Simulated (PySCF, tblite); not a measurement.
# C4H4O: deprotonation, NMR shifts, electronic excitations

What do calculations give for the deprotonation, NMR shifts, electronic excitations of C4H4O (`c1ccoc1`)?

Programs: tblite 0.8.0 and PySCF 2.14.0, with routines of our own; each step states its level. All values are computed. Atoms count from 0.

## Step 1: The starting structure

9 atoms, charge 0, multiplicity 1; geometry from: start built from the parent or by distance geometry.

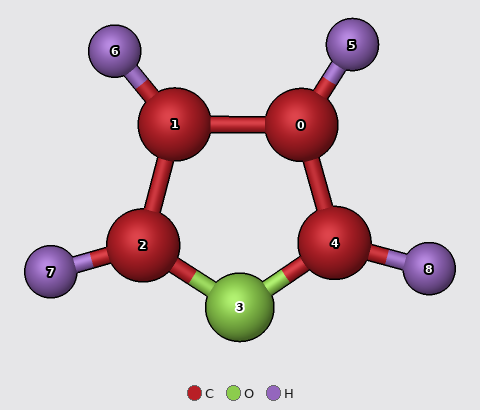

The starting geometry (carbon red, oxygen green, hydrogen purple).

## Step 2: Geometry optimisation with GFN2-xTB

Job settings and geometry (Å):

```
{"job": {"kind": "relax", "xc": "GFN2-xTB", "basis": "xTB"}, "charge": 0, "multiplicity": 1}
C      0.420900     0.900100    -0.111100
C     -0.899400     0.381700    -0.178800
C     -0.752900    -0.990500     0.082700
O      0.500500    -1.238200     0.238600
C      1.230500    -0.177100     0.171000
H      0.635500     1.939400    -0.258800
H     -1.815700     0.894700    -0.350100
H     -1.612000    -1.640700     0.103300
H      2.319800    -0.057400     0.252800
```

On the command line:

```
OMP_NUM_THREADS=1 python redox_run.py task.json out
```

This one command runs all jobs of the session in turn.

Log:

```text
step      E/eV     max force
  0    -398.08056    4.255
  1    -398.37182    1.658
  2    -398.41175    0.611
  3    -398.43735    0.609
  4    -398.47956    0.674
  5    -398.49874    0.457
  6    -398.50567    0.225
  7    -398.50904    0.183
  8    -398.51084    0.132
  9    -398.51127    0.041
 10    -398.51136    0.030
 11    -398.51142    0.027
 12    -398.51150    0.028
 13    -398.51154    0.016
 14    -398.51157    0.015
 15    -398.51158    0.012
 16    -398.51159    0.007
```

Step by step:

```csv
step,energy from step 0 (eV),largest force (eV/Å)
0,0.0000,4.2551
1,-0.2913,1.6578
2,-0.3312,0.6108
3,-0.3568,0.6088
4,-0.3990,0.6741
5,-0.4182,0.4565
6,-0.4251,0.2252
7,-0.4285,0.1828
8,-0.4303,0.1322
9,-0.4307,0.0405
10,-0.4308,0.0297
11,-0.4309,0.0272
12,-0.4309,0.0278
13,-0.4310,0.0163
14,-0.4310,0.0150
15,-0.4310,0.0120
16,-0.4310,0.0070
```

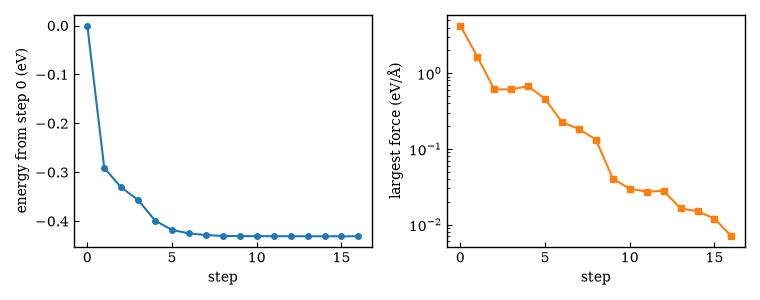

Energy and force, step by step.

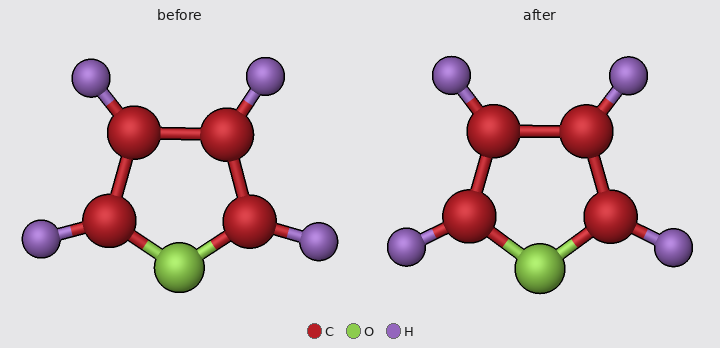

The geometry before (left) and after (right).

Close pairs (by a distance rule), those that changed most:

```csv
bond,before (Å),after (Å),change (Å)
C2–O3,1.287,1.343,+0.056
O3–C4,1.290,1.343,+0.053
C1–C2,1.405,1.360,-0.045
C4–H8,1.099,1.072,-0.027
C0–C4,1.377,1.360,-0.017
C1–H6,1.064,1.071,+0.007
C2–H7,1.078,1.072,-0.006
C0–C1,1.420,1.417,-0.003
```

The next job starts from the end point, and lists it.

## Step 3: Infrared spectrum with GFN2-xTB

Job settings and geometry (Å):

```
{"job": {"kind": "ir", "xc": "GFN2-xTB", "basis": "xTB"}, "charge": 0, "multiplicity": 1}
C      0.389081     0.936074    -0.119795
C     -0.920274     0.396596    -0.171415
C     -0.782034    -0.935101     0.065682
O      0.508793    -1.250864     0.257957
C      1.212530    -0.113115     0.144136
H      0.671266     1.959215    -0.259753
H     -1.830570     0.928327    -0.358811
H     -1.496705    -1.731857     0.122714
H      2.275035    -0.177288     0.268926
```

Log:

```text
mode    cm-1     km/mol
  1     588.3      0.00
  2     606.4      6.30
  3     765.2      0.00
  4     780.9     19.93
  5     830.1      6.13
  6     845.9      6.71
  7     851.2      0.01
  8     855.5      0.02
  9    1027.3     42.97
 10    1056.2      1.53
 11    1079.7      6.75
 12    1164.0      1.40
 13    1169.9     43.36
 14    1233.0      0.15
 15    1374.0      3.03
 16    1451.7     62.36
 17    1566.7      0.07
 18    3169.4      2.82
 19    3171.3      5.31
 20    3183.7     28.96
 21    3193.0     13.18
ZPE 179.220  H(298)-E 191.556  G(298)-E 111.960 kJ/mol  S 266.97 J/(mol K)
```

The strongest bands and the atoms that carry them (share of the mass-weighted mode):

```csv
cm⁻¹,km/mol,atoms
781,19.9,"H7 40 %, H8 38 %"
846,6.7,"O3 36 %, C2 18 %, C4 18 %"
1027,43.0,"H5 24 %, H6 23 %, O3 14 %, H7 13 %"
1080,6.8,"H6 19 %, H5 19 %, H7 17 %, H8 17 %"
1170,43.4,"O3 21 %, C0 17 %, C1 17 %, H7 12 %"
1452,62.4,"C2 29 %, C4 29 %, C1 14 %, C0 14 %"
3184,29.0,"H6 43 %, H5 27 %, H7 13 %"
3193,13.2,"H5 49 %, H6 30 %"
```

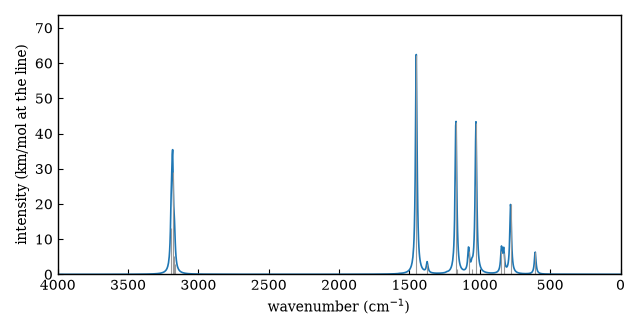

The infrared spectrum from these modes, unscaled. Lines are broadened to a width of 14 cm⁻¹ (Lorentzian).

## Step 4: Optimising the geometry at PBE0-D3(BJ)/ma-def2-SVP

The job, as its differences from that of step 3:

```diff
@@ -1,2 +1,2 @@
-{"job": {"kind": "ir", "xc": "GFN2-xTB", "basis": "xTB"}, "charge": 0, "multiplicity": 1}
+{"job": {"xc": "PBE0", "basis": "ma-def2-SVP", "d3": "d3bj", "grid": 1, "kind": "geom"}, "charge": 0, "multiplicity": 1}
 C      0.389081     0.936074    -0.119795
```

Log:

```text
step   0  E = -229.60288637  max force = 0.012117
step   1  E = -229.60405724  max force = 0.002735
step   2  E = -229.60407424  max force = 0.000127
step   3  E = -229.60407870  max force = 0.000565
step   4  E = -229.60407124  max force = 0.003314
step   5  E = -229.60409088  max force = 0.001898
step   6  E = -229.60409992  max force = 0.000235
optimisation converged
```

Wall time 21 s (1 thread of Arm Neoverse V1, shared host).

Relaxation path:

```csv
step,energy from step 0 (eV),largest force component (eV/Å)
0,0.0000,0.6231
1,-0.0319,0.1406
2,-0.0323,0.0065
3,-0.0324,0.0291
4,-0.0322,0.1704
5,-0.0328,0.0976
6,-0.0330,0.0121
```

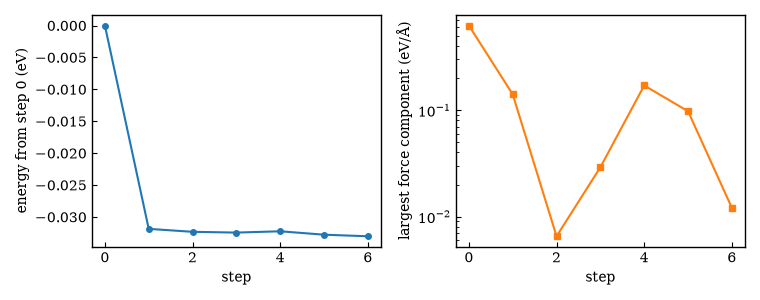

Energy and largest force along the relaxation.

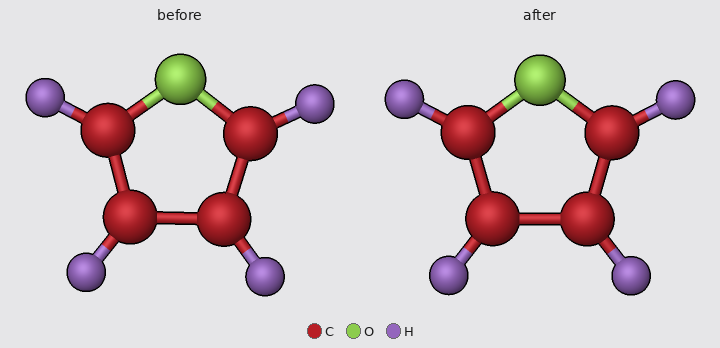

The geometry before (left) and after (right).

Distances of close pairs at the start and the end, largest changes first:

```csv
bond,before (Å),after (Å),change (Å)
C0–H5,1.071,1.088,+0.018
C1–H6,1.071,1.088,+0.017
C4–H8,1.072,1.087,+0.015
C2–H7,1.072,1.087,+0.015
C0–C1,1.417,1.432,+0.015
O3–C4,1.343,1.349,+0.006
C2–O3,1.343,1.349,+0.006
C0–C4,1.360,1.363,+0.003
```

The final coordinates are the input of the step that follows.

```csv
at the end point,value
point group (found at 0.08 Å tolerance),C2v
"rotational constants (GHz, main isotopes)","9.522, 9.316, 4.709"
dipole moment (D),0.66
```

## Step 5: Harmonic vibrations (C4H4O): PBE0-D3(BJ)/ma-def2-SVP

Job settings and geometry (Å):

```
{"job": {"xc": "PBE0", "basis": "ma-def2-SVP", "d3": "d3bj", "grid": 2, "kind": "hessian"}, "charge": 0, "multiplicity": 1}
C      0.389053     0.923688    -0.242382
C     -0.923974     0.353429    -0.275456
C     -0.784690    -0.928358     0.166264
O      0.505819    -1.183695     0.464890
C      1.211559    -0.061222     0.216722
H      0.682347     1.933398    -0.522364
H     -1.849647     0.833404    -0.586373
H     -1.484654    -1.746530     0.316236
H      2.279923    -0.111108     0.411493
```

Log:

```text
coarse grid: 7912 points
cycle   1  E = -229.5322085261  dE =  8.986e-01  |g| = 3.742e-01  |ddm| = 4.064e+00
cycle   2  E = -229.5180143433  dE =  1.419e-02  |g| = 4.733e-01  |ddm| = 8.359e-01
cycle   3  E = -229.5643108614  dE = -4.630e-02  |g| = 5.501e-02  |ddm| = 4.598e-01
cycle   4  E = -229.5647565275  dE = -4.457e-04  |g| = 2.649e-02  |ddm| = 7.311e-02
cycle   5  E = -229.5648949957  dE = -1.385e-04  |g| = 9.683e-03  |ddm| = 3.810e-02
cycle   6  E = -229.5649157438  dE = -2.075e-05  |g| = 3.478e-03  |ddm| = 1.516e-02
cycle   7  E = -229.5649188032  dE = -3.059e-06  |g| = 1.365e-04  |ddm| = 4.970e-03
final grid: 77528 points
cycle   8  E = -229.6040732473  dE = -1.035e-05  |g| = 9.433e-03  |ddm| = 6.921e-02
cycle   9  E = -229.6040426752  dE =  3.057e-05  |g| = 1.572e-02  |ddm| = 2.184e-02
cycle  10  E = -229.6040906701  dE = -4.799e-05  |g| = 1.765e-03  |ddm| = 1.508e-02
cycle  11  E = -229.6040914756  dE = -8.055e-07  |g| = 2.000e-04  |ddm| = 2.317e-03
cycle  12  E = -229.6040914832  dE = -7.581e-09  |g| = 9.847e-05  |ddm| = 3.322e-04
cycle  13  E = -229.6040914857  dE = -2.465e-09  |g| = 9.094e-06  |ddm| = 1.267e-04
cycle  14  E = -229.6040914857  dE = -2.234e-11  |g| = 9.975e-07  |ddm| = 2.303e-05
converged SCF energy = -229.6040914857

mode    cm-1
  1     611.8
  2     634.0
  3     748.6
  4     762.0
  5     864.8
  6     890.5
  7     891.5
  8     892.3
  9    1018.8
 10    1064.1
 11    1117.5
 12    1180.1
 13    1252.1
 14    1281.7
 15    1443.2
 16    1540.8
 17    1621.4
 18    3271.4
 19    3281.8
 20    3301.0
 21    3307.6
ZPE 185.284  H(298)-E 197.439  G(298)-E 118.043 kJ/mol  S 266.30 J/(mol K)
```

Run time: 2.9 min. Hardware: 1 thread of Arm Neoverse V1, shared host; peak memory 1.6 GiB.

Zero-point energy 185.28 kJ/mol (xTB gave 179.22).

## Step 6: Single point (C4H4O): wB97X-D3(BJ)/ma-def2-TZVP

Geometry: PBE0-D3(BJ)/ma-def2-SVP.

The job, as its differences from that of step 5:

```diff
@@ -1,2 +1,2 @@
-{"job": {"xc": "PBE0", "basis": "ma-def2-SVP", "d3": "d3bj", "grid": 2, "kind": "hessian"}, "charge": 0, "multiplicity": 1}
+{"job": {"kind": "sp", "xc": "wB97X", "basis": "ma-def2-TZVP", "d3": "d3bj", "grid": 2}, "charge": 0, "multiplicity": 1}
 C      0.389053     0.923688    -0.242382
```

Log:

```text
coarse grid: 7912 points
cycle   1  E = -230.1645053462  dE =  1.179e+00  |g| = 4.257e-01  |ddm| = 2.420e+00
cycle   2  E = -230.1783183304  dE = -1.381e-02  |g| = 4.026e-01  |ddm| = 4.920e-01
cycle   3  E = -230.2037971862  dE = -2.548e-02  |g| = 5.833e-02  |ddm| = 2.034e-01
cycle   4  E = -230.2043375508  dE = -5.404e-04  |g| = 2.799e-02  |ddm| = 6.609e-02
cycle   5  E = -230.2045124484  dE = -1.749e-04  |g| = 7.839e-03  |ddm| = 2.772e-02
cycle   6  E = -230.2045283591  dE = -1.591e-05  |g| = 6.568e-04  |ddm| = 1.014e-02
cycle   7  E = -230.2045286539  dE = -2.948e-07  |g| = 2.908e-04  |ddm| = 2.469e-03
final grid: 77528 points
cycle   8  E = -230.1946199374  dE = -3.648e-05  |g| = 5.144e-03  |ddm| = 4.419e-02
cycle   9  E = -230.1946186263  dE =  1.311e-06  |g| = 5.897e-03  |ddm| = 5.516e-03
cycle  10  E = -230.1946241681  dE = -5.542e-06  |g| = 4.332e-04  |ddm| = 2.801e-03
cycle  11  E = -230.1946242026  dE = -3.447e-08  |g| = 2.070e-04  |ddm| = 5.012e-04
cycle  12  E = -230.1946242133  dE = -1.077e-08  |g| = 3.794e-05  |ddm| = 2.051e-04
cycle  13  E = -230.1946242138  dE = -4.255e-10  |g| = 1.508e-05  |ddm| = 6.308e-05
converged SCF energy = -230.1946242138
```

Wall time 7.6 s (1 thread of Arm Neoverse V1, shared host); peak memory 0.64 GiB.

## Step 7: Optimising the geometry with GFN2-xTB

This step treats C4H3O−, `[c-]1ccco1`.

Job settings and geometry (Å):

```
{"job": {"kind": "relax", "xc": "GFN2-xTB", "basis": "xTB"}, "charge": -1, "multiplicity": 1}
C      0.405300     0.917600    -0.247700
C     -0.934700     0.362100    -0.298500
C     -0.767200    -0.936000     0.169500
O      0.503300    -1.169100     0.444300
C      1.208300    -0.065100     0.228100
H      0.671300     1.931700    -0.531100
H     -1.849200     0.839200    -0.597400
H      2.291400    -0.102100     0.416500
```

Log:

```text
step      E/eV     max force
  0    -387.54551    4.037
  1    -387.76629    0.838
  2    -387.79138    0.487
  3    -387.80306    0.254
  4    -387.80726    0.182
  5    -387.80917    0.125
  6    -387.81072    0.108
  7    -387.81158    0.075
  8    -387.81212    0.064
  9    -387.81240    0.059
 10    -387.81255    0.036
 11    -387.81260    0.019
 12    -387.81261    0.005
```

Along the way:

```csv
step,energy from step 0 (eV),largest force (eV/Å)
0,0.0000,4.0371
1,-0.2208,0.8383
2,-0.2459,0.4867
3,-0.2576,0.2538
4,-0.2618,0.1818
5,-0.2637,0.1252
6,-0.2652,0.1078
7,-0.2661,0.0747
8,-0.2666,0.0639
9,-0.2669,0.0593
10,-0.2670,0.0362
11,-0.2671,0.0190
12,-0.2671,0.0055
```

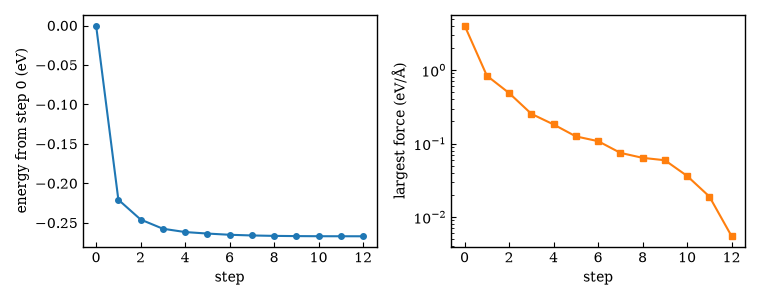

Energy and force, step by step.

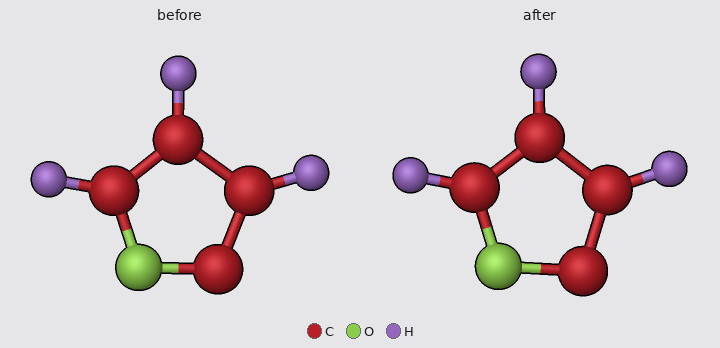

Before and after, at one scale.

Distances of close pairs at the start and the end, largest changes first:

```csv
bond,before (Å),after (Å),change (Å)
C2–O3,1.321,1.405,+0.085
C0–C1,1.451,1.417,-0.034
O3–C4,1.328,1.355,+0.028
C4–H7,1.100,1.083,-0.017
C1–H6,1.074,1.088,+0.015
C1–C2,1.390,1.395,+0.005
C0–C4,1.355,1.360,+0.004
C0–H5,1.086,1.086,-0.000
```

The next job starts from the end point, and lists it.

## Step 8: Infrared spectrum with GFN2-xTB

Job settings and geometry (Å):

```
{"job": {"kind": "ir", "xc": "GFN2-xTB", "basis": "xTB"}, "charge": -1, "multiplicity": 1}
C      0.387563     0.924138    -0.247921
C     -0.903266     0.339568    -0.277975
C     -0.846798    -0.982874     0.163755
O      0.512555    -1.180592     0.461012
C      1.217240    -0.049842     0.212479
H      0.679116     1.931508    -0.528312
H     -1.801508     0.862249    -0.601647
H      2.283602    -0.065793     0.402273
```

Log:

```text
mode    cm-1     km/mol
  1     558.3      0.05
  2     593.5      0.59
  3     657.8      0.47
  4     781.6      0.07
  5     807.9      8.10
  6     813.8      0.24
  7     844.6      2.13
  8     905.8     57.81
  9    1022.8     12.57
 10    1089.0     17.95
 11    1104.7      7.85
 12    1174.3      9.31
 13    1329.2     47.29
 14    1354.0      2.39
 15    1539.5     38.57
 16    2943.6    270.46
 17    2967.8    377.53
 18    3004.9    175.79
ZPE 140.520  H(298)-E 152.952  G(298)-E 71.603 kJ/mol  S 272.85 J/(mol K)
```

Which atoms move in the most intense modes:

```csv
cm⁻¹,km/mol,atoms
906,57.8,"C2 62 %, O3 20 %"
1023,12.6,"H5 45 %, O3 24 %"
1089,17.9,"H6 50 %, C4 18 %, O3 13 %"
1329,47.3,"C0 29 %, C1 18 %, C4 14 %, H5 13 %"
1540,38.6,"C4 42 %, C0 40 %"
2944,270.5,"H6 71 %, H5 22 %"
2968,377.5,"H5 48 %, H7 29 %, H6 15 %"
3005,175.8,"H7 63 %, H5 22 %"
```

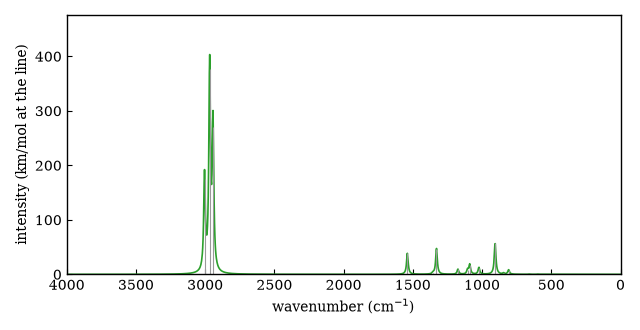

The infrared spectrum from these modes, unscaled. Lines are broadened to a width of 14 cm⁻¹ (Lorentzian).

## Step 9: Optimising the geometry at PBE0-D3(BJ)/ma-def2-SVP

This step treats C4H3O−, `[c-]1ccco1`.

The job, as its differences from that of step 8:

```diff
@@ -1,2 +1,2 @@
-{"job": {"kind": "ir", "xc": "GFN2-xTB", "basis": "xTB"}, "charge": -1, "multiplicity": 1}
+{"job": {"xc": "PBE0", "basis": "ma-def2-SVP", "d3": "d3bj", "grid": 1, "kind": "geom"}, "charge": -1, "multiplicity": 1}
 C      0.387563     0.924138    -0.247921
```

Log:

```text
step   0  E = -228.96548441  max force = 0.006736
step   1  E = -228.96606633  max force = 0.001401
step   2  E = -228.96607239  max force = 0.000217
optimisation converged
```

It took 7.8 s on 1 thread of Arm Neoverse V1, shared host.

Step by step:

```csv
step,energy from step 0 (eV),largest force component (eV/Å)
0,0.0000,0.3464
1,-0.0158,0.0720
2,-0.0160,0.0112
```

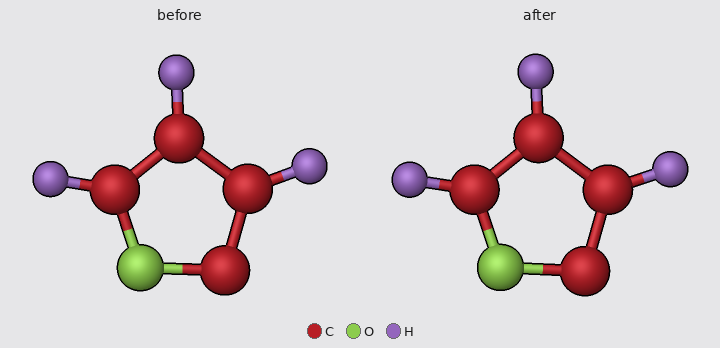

The geometry before (left) and after (right).

Distances of close pairs at the start and the end, largest changes first:

```csv
bond,before (Å),after (Å),change (Å)
C0–C1,1.417,1.436,+0.019
C4–H7,1.083,1.092,+0.008
C0–H5,1.086,1.093,+0.007
C0–C4,1.360,1.366,+0.007
C1–H6,1.088,1.093,+0.005
O3–C4,1.355,1.352,-0.003
C2–O3,1.405,1.407,+0.002
C1–C2,1.395,1.395,-0.001
```

The end geometry stands in the next job.

```csv
at the end point,value
point group (found at 0.08 Å tolerance),Cs
"rotational constants (GHz, main isotopes)","9.828, 9.474, 4.824"
```

## Step 10: Harmonic vibrations (C4H3O−, [c-]1ccco1): PBE0-D3(BJ)/ma-def2-SVP

Job settings and geometry (Å):

```
{"job": {"xc": "PBE0", "basis": "ma-def2-SVP", "d3": "d3bj", "grid": 2, "kind": "hessian"}, "charge": -1, "multiplicity": 1}
C      0.388945     0.942986    -0.231344
C     -0.913743     0.339103    -0.260420
C     -0.843049    -0.995132     0.140166
O      0.525088    -1.182833     0.410253
C      1.228660    -0.048973     0.190517
H      0.678476     1.965648    -0.484375
H     -1.840011     0.840368    -0.552966
H      2.304770    -0.080674     0.370833
```

Log:

```text
coarse grid: 7296 points
cycle   1  E = -228.8336099404  dE =  7.863e-01  |g| = 5.367e-01  |ddm| = 4.776e+00
cycle   2  E = -228.6970071854  dE =  1.366e-01  |g| = 9.186e-01  |ddm| = 2.742e+01
cycle   3  E = -228.9213506380  dE = -2.243e-01  |g| = 1.253e-01  |ddm| = 2.451e+01
cycle   4  E = -228.9243754877  dE = -3.025e-03  |g| = 6.760e-02  |ddm| = 1.104e+00
cycle   5  E = -228.9255648293  dE = -1.189e-03  |g| = 1.224e-02  |ddm| = 5.170e-01
cycle   6  E = -228.9255921098  dE = -2.728e-05  |g| = 7.345e-03  |ddm| = 8.703e-02
cycle   7  E = -228.9256058891  dE = -1.378e-05  |g| = 1.597e-03  |ddm| = 2.653e-02
cycle   8  E = -228.9256064962  dE = -6.071e-07  |g| = 3.859e-04  |ddm| = 1.393e-02
final grid: 72160 points
cycle   9  E = -228.9660360891  dE = -3.554e-06  |g| = 1.099e-02  |ddm| = 7.019e-02
cycle  10  E = -228.9659844249  dE =  5.166e-05  |g| = 1.953e-02  |ddm| = 1.393e-01
cycle  11  E = -228.9660602015  dE = -7.578e-05  |g| = 1.882e-03  |ddm| = 6.659e-02
cycle  12  E = -228.9660611783  dE = -9.767e-07  |g| = 1.857e-04  |ddm| = 1.117e-02
cycle  13  E = -228.9660611839  dE = -5.600e-09  |g| = 1.109e-04  |ddm| = 1.030e-03
cycle  14  E = -228.9660611870  dE = -3.129e-09  |g| = 1.773e-05  |ddm| = 3.676e-04
cycle  15  E = -228.9660611870  dE = -5.082e-11  |g| = 1.202e-05  |ddm| = 3.801e-04
cycle  16  E = -228.9660611871  dE = -3.888e-11  |g| = 1.055e-06  |ddm| = 1.176e-04
converged SCF energy = -228.9660611871

mode    cm-1
  1     611.7
  2     618.2
  3     656.6
  4     760.1
  5     807.0
  6     855.1
  7     885.4
  8     917.9
  9     995.4
 10    1103.3
 11    1130.3
 12    1175.2
 13    1369.3
 14    1411.7
 15    1573.4
 16    3197.7
 17    3212.5
 18    3237.2
ZPE 146.651  H(298)-E 158.918  G(298)-E 77.780 kJ/mol  S 272.14 J/(mol K)
```

Wall time 100 s (1 thread of Arm Neoverse V1, shared host); peak memory 1.5 GiB.

Zero-point energy 146.65 kJ/mol (xTB gave 140.52).

(Continued in part 2 of 4.)
